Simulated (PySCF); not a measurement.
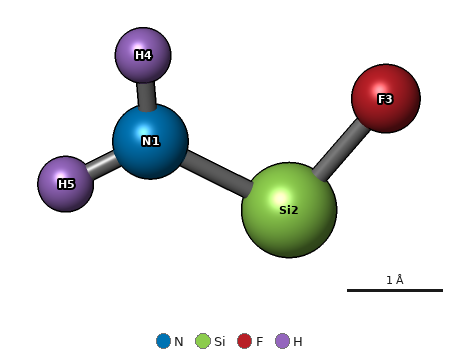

**Figure 1.** The input geometry (ball-and-stick view, seen at a tilt; atoms are numbered from 1 in the order of the input). Bond lengths as drawn: F–Si 1.62 Å, H–N 1.01 Å and N–Si 1.70 Å.

## Polarizability calculation, with input and output: SiNH$_{2}$F

SiNH$_{2}$F, SMILES N[Si]F, computed with SVWN5/def2-TZVP, RKS (PySCF 2.14.0).

The run did not end well. The geometry comes from this level: PBE0-D4/def2-TZVP.

Input (run.py):
```python
# N[Si]F
import numpy
from pyscf import gto, dft
from pyscf.prop.polarizability import rks

mol = gto.Mole()
mol.atom = [
    ('N', (-0.421300, 0.240100, -0.331100)),
    ('Si', (0.136100, -1.133600, 0.505100)),
    ('F', (1.565400, -0.548800, 1.001500)),
    ('H', (0.085400, 1.109600, -0.420900)),
    ('H', (-1.315700, 0.259100, -0.796000)),
]
mol.basis = 'def2-tzvp'
mol.verbose = 3
mol.max_memory = 1860
mol.build()

calc0 = dft.RKS(mol)
calc0.xc = 'svwn'
calc0.conv_tol = 1e-10
calc0.grids.level = 5
calc0.kernel()
if not calc0.converged:
    calc0 = calc0.newton().run(calc0.mo_coeff, calc0.mo_occ)

e_final = calc0.e_tot
print('E = %.10f Eh' % e_final)
pol = rks.Polarizability(calc0)
alpha = pol.polarizability()
print('isotropic polarizability %.4f bohr^3' % (numpy.trace(alpha) / 3))
alpha_w = pol.polarizability_with_freq(freq=0.0774)
```

Hardware: 1 thread of Arm Neoverse V2, 24 GiB of memory available, shared host.

Command:
```bash
OMP_NUM_THREADS=1 python run.py
```

Log:
```
converged SCF energy = -443.204635889718
E = -443.2046358897 Eh
isotropic polarizability 37.1081 bohr^3
```

Outcome:

| quantity | value |
| --- | --- |
| outcome | stopped at the time limit |
| basis functions | 111 |
| wall time | 15 min |
| peak memory | 0.39 GiB |

Diagnosis:

The run was cut off by its time limit, so the output is incomplete.
